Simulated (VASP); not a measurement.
# GeW: band edges, masses and strain

Wanted: where the band edges of GeW lie, how heavy the carriers are and how strain moves the gap. The cell is generated by rule, not measured, and may not be a known phase.

Program: VASP 6.6.1. Level of theory: LDA; plane waves and PAW (W, Ge_d), in the first sound run; inputs show where later runs differ. Results are calculated unless marked as measured.

The structure was built from a prototype and need not be the compound's stable phase.

### Step 1. Set-up

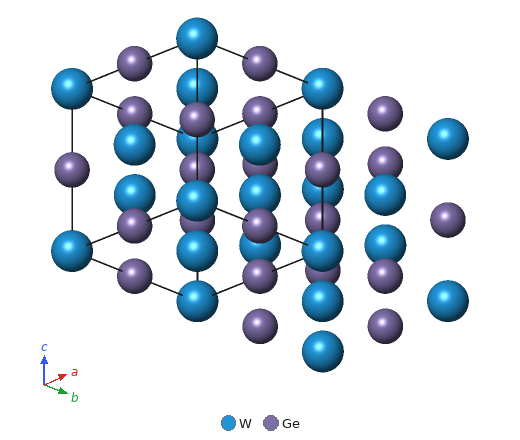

The cell as given, from a free direction (tungsten blue, germanium purple). 1×2×1 cells are drawn. This picture shows the conventional cell, with its axes. Some periodic images of atoms are drawn too.

Coordinates:

```cif
data_structure
_symmetry_space_group_name_H-M 'P 1'
_symmetry_Int_Tables_number 1
_cell_length_a 3.9032
_cell_length_b 3.9032
_cell_length_c 3.9032
_cell_angle_alpha 60.000
_cell_angle_beta 60.000
_cell_angle_gamma 60.000
_cell_volume 42.05
loop_
_atom_site_label
_atom_site_type_symbol
_atom_site_fract_x
_atom_site_fract_y
_atom_site_fract_z
_atom_site_occupancy
W1 W 0.00000 0.00000 0.00000 1
Ge2 Ge 0.50000 0.50000 0.50000 1
```

### Step 2. Relaxation of the atoms

The cell is kept as given; the atoms are relaxed first, so that no residual force shifts the band edges.

Input file INCAR:

```
SYSTEM = GeW
PREC = Accurate
ENCUT = 410
EDIFF = 1E-06
NELM = 100
ISMEAR = 0
SIGMA = 0.02
LREAL = .FALSE.
ALGO = Normal
GGA = CA
NBANDS = 16
LORBIT = 11
LWAVE = .FALSE.
LCHARG = .FALSE.
KPAR = 4
IBRION = 2
NSW = 40
ISIF = 2
EDIFFG = -0.005
```

Input file POSCAR:

```
GeW
1.0
    0.0000000000      2.7600000000      2.7600000000
    2.7600000000      0.0000000000      2.7600000000
    2.7600000000      2.7600000000      0.0000000000
W Ge
1 1
Direct
    0.0000000000      0.0000000000      0.0000000000
    0.5000000000      0.5000000000      0.5000000000
```

Input file KPOINTS:

```
Automatic mesh
0
Gamma
8 8 8
0 0 0
```

Potentials, in the order of the species: W and Ge_d (LDA family, release 64).

Command:

```console
> mpirun -np 4 vasp_std
```

Log:

```text
[banner, memory and clock lines left out]
running    4 mpi-ranks, on    1 nodes
 distrk:  each k-point on    1 cores,    4 groups
 distr:  one band on    1 cores,    1 groups

 POSCAR found type information on POSCAR W Ge
 POSCAR found :  2 types and       2 ions
 LDA part: xc-table for (Slater(with rela. corr.)+CA(PZ))
 , standard interpolation
 POSCAR, INCAR and KPOINTS ok, starting setup
 FFT: planning ... GRIDC
 FFT: planning ... GRID_SOFT
 FFT: planning ... GRID
 WAVECAR not read
 entering main loop
       N       E                     dE             d eps       ncg     rms          rms(c)
DAV:   1     0.916525245088E+02    0.91653E+02   -0.89400E+03  1000   0.230E+03
DAV:   2    -0.664451519871E+01   -0.98297E+02   -0.95457E+02  1064   0.428E+02
DAV:   3    -0.177746810899E+02   -0.11130E+02   -0.11023E+02  1064   0.956E+01
DAV:   4    -0.180479106260E+02   -0.27323E+00   -0.27317E+00  1200   0.158E+01
DAV:   5    -0.180522029510E+02   -0.42923E-02   -0.42922E-02  1096   0.220E+00    0.123E+01
DAV:   6    -0.167117724845E+02    0.13404E+01   -0.63885E+00  1216   0.103E+01    0.241E+00
DAV:   7    -0.166688877876E+02    0.42885E-01   -0.23840E-01  1160   0.565E+00    0.218E+00
DAV:   8    -0.166556718949E+02    0.13216E-01   -0.51339E-02  1232   0.260E+00    0.232E-01
DAV:   9    -0.166544202312E+02    0.12517E-02   -0.65877E-03  1200   0.138E+00    0.180E-01
DAV:  10    -0.166543352114E+02    0.85020E-04   -0.25689E-04  1056   0.170E-01    0.228E-02
DAV:  11    -0.166543259013E+02    0.93101E-05   -0.60389E-05  1200   0.125E-01    0.205E-02
DAV:  12    -0.166543247471E+02    0.11542E-05   -0.33143E-06  1168   0.202E-02    0.387E-03
DAV:  13    -0.166543247221E+02    0.24997E-07   -0.31270E-07   568   0.699E-03
   1 F= -.16654325E+02 E0= -.16653468E+02  d E =-.166543E+02
 curvature:   0.00 expect dE= 0.000E+00 dE for cont linesearch  0.000E+00
 trial: gam= 0.00000 g(F)=  0.143E-59 g(S)=  0.000E+00 ort = 0.000E+00 (trialstep = 0.100E+01)
 search vector abs. value=  0.100E-09
 reached required accuracy - stopping structural energy minimisation
```

Run time: 5.6 s. Hardware: 4 MPI ranks of AMD EPYC 7R43, shared host; peak memory 0.45 GiB; 20 s of CPU time.

The logs omit lines about the potential files and the build; timing stands in the text.

Parts of OUTCAR (step 2):

```text
ion  position               nearest neighbor table
   1  0.000  0.000  0.000-   2 2.76   2 2.76   2 2.76   2 2.76   2 2.76   2 2.76
   2  0.500  0.500  0.500-   1 2.76   1 2.76   1 2.76   1 2.76   1 2.76   1 2.76

  LATTYP: Found a face centered cubic cell.
 ALAT       =     5.5200000000

 Subroutine GETGRP returns: Found 48 space group operations
 (whereof 48 operations were pure point group operations)

The static configuration has the point symmetry O_h .

 Found     29 irreducible k-points:

   k-points           NKPTS =     29   k-points in BZ     NKDIM =     29   number of bands    NBANDS=     16

   dimension x,y,z NGX =    28 NGY =   28 NGZ =   28
   dimension x,y,z NGXF=    56 NGYF=   56 NGZF=   56

   ENCUT  =  410.0 eV  30.13 Ry    5.49 a.u.   6.44  6.44  6.44*2*pi/ulx,y,z

   NELECT =      20.0000    total number of electrons

 k-points in reciprocal lattice and weights: Automatic mesh
   0.00000000  0.00000000  0.00000000       0.002
   0.12500000  0.00000000  0.00000000       0.016
   0.25000000  0.00000000  0.00000000       0.016
   0.37500000  0.00000000  0.00000000       0.016
   0.50000000  0.00000000  0.00000000       0.008
   0.12500000  0.12500000  0.00000000       0.012
   0.25000000  0.12500000  0.00000000       0.047
   0.37500000  0.12500000  0.00000000       0.047
   0.50000000  0.12500000  0.00000000       0.047
[...]
-0.37500000  0.50000000  0.12500000       0.023
  -0.25000000  0.50000000  0.25000000       0.012

 average (electrostatic) potential at core
       1 -41.6605       2 -74.6097

 E-fermi :   5.1501

 k-point     1 :       0.0000    0.0000    0.0000
  band No.  band energies     occupation
    ...
      7       3.9253      2.00000
      8       3.9253      2.00000
      9       3.9253      2.00000
     10       4.3789      2.00000
     11       4.3789      2.00000
     12       7.1417      0.00000
     13       7.1417      0.00000
     14       7.1417      0.00000
     15      10.0243      0.00000
     16      13.6318      0.00000

 k-point     2 :       0.1250    0.0000    0.0000
  band No.  band energies     occupation
    ...
      7       3.4583      2.00000
      8       3.7122      2.00000
      9       3.7122      2.00000
     10       4.2087      2.00000
     11       4.2087      2.00000
     12       6.2656      0.00000
     13       7.9501      0.00000
     14       7.9501      0.00000
     15      11.3476      0.00000
     16      13.7930      0.00000

 k-point     3 :       0.2500    0.0000    0.0000
  band No.  band energies     occupation
    ...
      7       2.0255      2.00000
      8       2.9205      2.00000
      9       2.9205      2.00000
     10       4.6124      2.00000
     11       4.6124      2.00000
     12       5.6778      0.00000
     13       9.4899      0.00000
     14       9.4899      0.00000
     15      11.7069      0.00000
     16      14.4268      0.00000

  Total       -7.5975218     -7.5975218     -7.5975218     -0.0000000     -0.0000000      0.0000000
  in kB     -289.4844888   -289.4844888   -289.4844888     -0.0000000     -0.0000000      0.0000000
  external PRESSURE =    -289.4844888 kB  Pullay stress =       0.0000000 kB

  energy-cutoff  :      410.00
  volume of cell :       42.05
      direct lattice vectors                 reciprocal lattice vectors
     0.000000000  2.760000000  2.760000000    -0.181159420  0.181159420  0.181159420
     2.760000000  0.000000000  2.760000000     0.181159420 -0.181159420  0.181159420
     2.760000000  2.760000000  0.000000000     0.181159420  0.181159420 -0.181159420

 POSITION                                       TOTAL-FORCE (eV/Angst)
 -----------------------------------------------------------------------------------
      0.00000      0.00000      0.00000        -0.000000      0.000000      0.000000
      2.76000      2.76000      2.76000         0.000000     -0.000000     -0.000000
 -----------------------------------------------------------------------------------
    total drift:                                0.000000      0.000000      0.000000

  FREE ENERGIE OF THE ION-ELECTRON SYSTEM (eV)
  ---------------------------------------------------
  free  energy   TOTEN  =       -16.6543247221 eV

  energy  without entropy=      -16.6526115688  energy(sigma->0) =      -16.65346815

 reached required accuracy - stopping structural energy minimisation

 total charge
# of ion       s       p       d       tot
------------------------------------------
    1        0.470   0.324   3.888   4.682
    2        1.121   1.209  10.033  12.363
--------------------------------------------------
tot          1.591   1.533  13.921  17.045

[... 3 further parts left out ...]
```

The k-mesh is coarse for a metal. The data set W keeps the semicore shell frozen, which is cheaper and a little less accurate. The run keeps the 48 symmetry operations of its start, so it cannot find a distortion of lower symmetry.

The forces vanish from the start, and no atom moves.

Numbers from this step:

```yaml
scf_cycles: 13
electrons: 20
bands: 16
irreducible_k_points: 29
symmetry_operations: 48
free_energy_toten: -16.65 eV
energy_at_zero_smearing: -16.65 eV
fermi_energy: 5.150 eV
pressure: -28.95 GPa
metallic: yes
```

### Step 3. Bands on a dense mesh

A dense even mesh and a path are solved together, since either alone can miss a band edge.

Edit INCAR of step 2 so:

```diff
@@ -10,3 +10,3 @@
 GGA = CA
-NBANDS = 16
+NBANDS = 22
 LORBIT = 11
@@ -15,5 +15,2 @@
 KPAR = 4
-IBRION = 2
-NSW = 40
 ISIF = 2
-EDIFFG = -0.005
```

POSCAR is that of step 2.

Input file KPOINTS:

```
Automatic mesh
0
Gamma
12 12 12
0 0 0
```

Input file KPOINTS_OPT:

```
Line mode
24
Line-mode
Reciprocal
  0.00000000   0.00000000   0.00000000 GAMMA
  0.50000000   0.00000000   0.50000000 X

  0.50000000   0.00000000   0.50000000 X
  0.50000000   0.25000000   0.75000000 W

  0.50000000   0.25000000   0.75000000 W
  0.37500000   0.37500000   0.75000000 K

  0.37500000   0.37500000   0.75000000 K
  0.00000000   0.00000000   0.00000000 GAMMA

  0.00000000   0.00000000   0.00000000 GAMMA
  0.50000000   0.50000000   0.50000000 L

  0.50000000   0.50000000   0.50000000 L
  0.62500000   0.25000000   0.62500000 U

  0.62500000   0.25000000   0.62500000 U
  0.50000000   0.25000000   0.75000000 W

  0.50000000   0.25000000   0.75000000 W
  0.50000000   0.50000000   0.50000000 L

  0.50000000   0.50000000   0.50000000 L
  0.37500000   0.37500000   0.75000000 K

  0.62500000   0.25000000   0.62500000 U
  0.50000000   0.00000000   0.50000000 X
```

Command:

```console
> mpirun -np 4 vasp_std
```

Log:

```text
[... set-up lines as in an earlier step ...]
 entering main loop
       N       E                     dE             d eps       ncg     rms          rms(c)
DAV:   1     0.116248942344E+03    0.11625E+03   -0.79475E+03  4040   0.165E+03
DAV:   2    -0.926488495376E+00   -0.11718E+03   -0.11041E+03  3396   0.448E+02
DAV:   3    -0.175860402256E+02   -0.16660E+02   -0.16460E+02  3672   0.843E+01
DAV:   4    -0.180442811411E+02   -0.45824E+00   -0.45805E+00  3648   0.146E+01
DAV:   5    -0.180498428439E+02   -0.55617E-02   -0.55616E-02  3708   0.188E+00    0.123E+01
DAV:   6    -0.167285052078E+02    0.13213E+01   -0.44222E+00  4180   0.751E+00    0.239E+00
DAV:   7    -0.166852154769E+02    0.43290E-01   -0.21113E-01  3874   0.436E+00    0.225E+00
DAV:   8    -0.166718518961E+02    0.13364E-01   -0.38710E-02  4322   0.180E+00    0.255E-01
DAV:   9    -0.166707414786E+02    0.11104E-02   -0.42200E-03  4240   0.908E-01    0.174E-01
DAV:  10    -0.166706616597E+02    0.79819E-04   -0.19302E-04  4392   0.164E-01    0.219E-02
DAV:  11    -0.166706546038E+02    0.70560E-05   -0.41061E-05  4272   0.902E-02    0.193E-02
DAV:  12    -0.166706537971E+02    0.80666E-06   -0.17026E-06  3458   0.135E-02
   1 F= -.16670654E+02 E0= -.16670309E+02  d E =-.690097E-03
 Start KPOINTS_OPT (optional k-point list driver)
k-point batch [1-72\240]
       N       E                     dE             ncg
DAV:   1    -0.266482144214E+04   -0.43724E+05     3912
DAV:   2    -0.114036780272E+05   -0.87389E+04     3388
DAV:   3    -0.126374710692E+05   -0.12338E+04     3714
DAV:   4    -0.126719424989E+05   -0.34471E+02     3678
DAV:   5    -0.126723628307E+05   -0.42033E+00     3756
DAV:   6    -0.126723713669E+05   -0.85362E-02     3728
DAV:   7    -0.126723715972E+05   -0.23037E-03     3752
DAV:   8    -0.126723716039E+05   -0.67291E-05     3102
DAV:   9    -0.126723716044E+05   -0.45406E-06     2544
[...]
k-point batch [217-240\240]
       N       E                     dE             ncg
DAV:   1     0.280749738868E+05   -0.16601E+05     1278
DAV:   2     0.250024802335E+05   -0.30725E+04     1110
DAV:   3     0.245603222948E+05   -0.44216E+03     1248
DAV:   4     0.245469577928E+05   -0.13365E+02     1206
DAV:   5     0.245467902711E+05   -0.16752E+00     1290
DAV:   6     0.245467869415E+05   -0.33296E-02     1212
DAV:   7     0.245467868537E+05   -0.87767E-04     1278
DAV:   8     0.245467868512E+05   -0.25454E-05     1114
DAV:   9     0.245467868511E+05   -0.13610E-06      798
```

Elapsed: 39 s, on 4 MPI ranks; peak memory 0.67 GiB; 2.5 min of CPU time.

Parts of OUTCAR (step 3):

```text
The static configuration has the point symmetry O_h .

 Found     72 irreducible k-points:

   k-points           NKPTS =     72   k-points in BZ     NKDIM =     72   number of bands    NBANDS=     22

   NELECT =      20.0000    total number of electrons

 E-fermi :   5.0716

 k-point     1 :       0.0000    0.0000    0.0000
  band No.  band energies     occupation
    ...
      7       3.9233      2.00000
      8       3.9233      2.00000
      9       3.9233      2.00000
     10       4.3778      2.00000
     11       4.3778      2.00000
     12       7.1437      0.00000
     13       7.1437      0.00000
     14       7.1437      0.00000
     15      10.0254      0.00000
     16      13.6309      0.00000
    ...

 k-point     2 :       0.0833    0.0000    0.0000
  band No.  band energies     occupation
    ...
      7       3.7243      2.00000
      8       3.8907      2.00000
      9       3.8907      2.00000
     10       4.2048      2.00000
     11       4.2048      2.00000
     12       6.6362      0.00000
     13       7.5405      0.00000
     14       7.5405      0.00000
     15      10.7356      0.00000
     16      13.7388      0.00000
    ...

  Total       -7.6363020     -7.6363020     -7.6363020      0.0000000      0.0000000      0.0000000
  in kB     -290.9621080   -290.9621080   -290.9621080      0.0000000      0.0000000      0.0000000
  external PRESSURE =    -290.9621080 kB  Pullay stress =       0.0000000 kB

 POSITION                                       TOTAL-FORCE (eV/Angst)
 -----------------------------------------------------------------------------------
      0.00000      0.00000      0.00000         0.000000     -0.000000     -0.000000
      2.76000      2.76000      2.76000        -0.000000      0.000000      0.000000
 -----------------------------------------------------------------------------------
    total drift:                                0.000000      0.000000      0.000000

  FREE ENERGIE OF THE ION-ELECTRON SYSTEM (eV)
  ---------------------------------------------------
  free  energy   TOTEN  =       -16.6706537971 eV

  energy  without entropy=      -16.6699637000  energy(sigma->0) =      -16.67030875

 total charge
# of ion       s       p       d       tot
------------------------------------------
    1        0.464   0.325   3.891   4.680
    2        1.121   1.210  10.033  12.364
--------------------------------------------------
tot          1.585   1.534  13.924  17.044

[... 6 parts as in an earlier step ...]

[... 6 further parts left out ...]
```

This step gave:

```yaml
scf_cycles: 12
bands: 22
irreducible_k_points: 72
free_energy_toten: -16.67 eV
energy_at_zero_smearing: -16.67 eV
fermi_energy: 5.072 eV
pressure: -29.10 GPa
```

The electronic bands at the labelled points (eV, zero at the Fermi level; # counts the bands kept):

```csv
point,#2,#3,#4,#5,#6,#7,#8,#9
Γ,-1.15,-1.15,-1.15,-0.69,-0.69,2.07,2.07,2.07
X,-3.43,-2.42,-0.29,-0.29,0.00,0.80,0.80,0.80
W,-3.32,-3.18,-3.18,0.43,0.78,0.78,0.80,2.06
K,-3.79,-3.34,-2.07,-0.73,0.51,1.26,1.48,2.81
Γ,-1.15,-1.15,-1.15,-0.69,-0.69,2.07,2.07,2.07
L,-5.74,-2.92,-2.92,0.33,0.33,0.77,4.35,6.86
U,-3.79,-3.34,-2.07,-0.73,0.51,1.26,1.48,2.81
W,-3.32,-3.18,-3.18,0.43,0.78,0.78,0.80,2.06
L,-5.74,-2.92,-2.92,0.33,0.33,0.77,4.35,6.86
K,-3.79,-3.34,-2.07,-0.73,0.51,1.26,1.48,2.81
jump to U,-3.79,-3.34,-2.07,-0.73,0.51,1.26,1.48,2.81
X,-3.43,-2.42,-0.29,-0.29,0.00,0.80,0.80,0.80
```

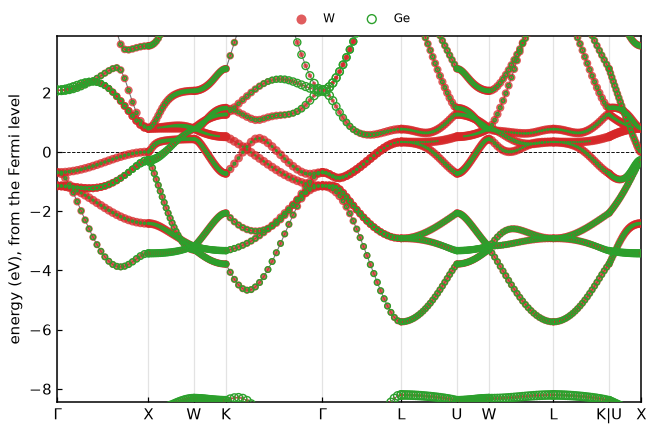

Electronic bands along the path; dots are coloured as in the legend, and their area grows with the weight.

Of the bands kept, 2 cross the Fermi level on this path.

(Part 1 of 3 ends here.)

[Lines on the potential files, build, host, timing and source positions are cut from VASP's logs without a mark.]

[Logs are printed without paths, hosts, clocks, repeated set-up lines and the standing remarks that a program may print on its own settings, such as how far it seeks lower states.]

[Hosts, paths, dates, database ids (printed as entryN), source tags and the programs' standing remarks are cut or masked in the printed files.]

[In band tables of VASP the shares of atoms and orbitals are scaled to a sum of 1 inside the atoms' spheres.]
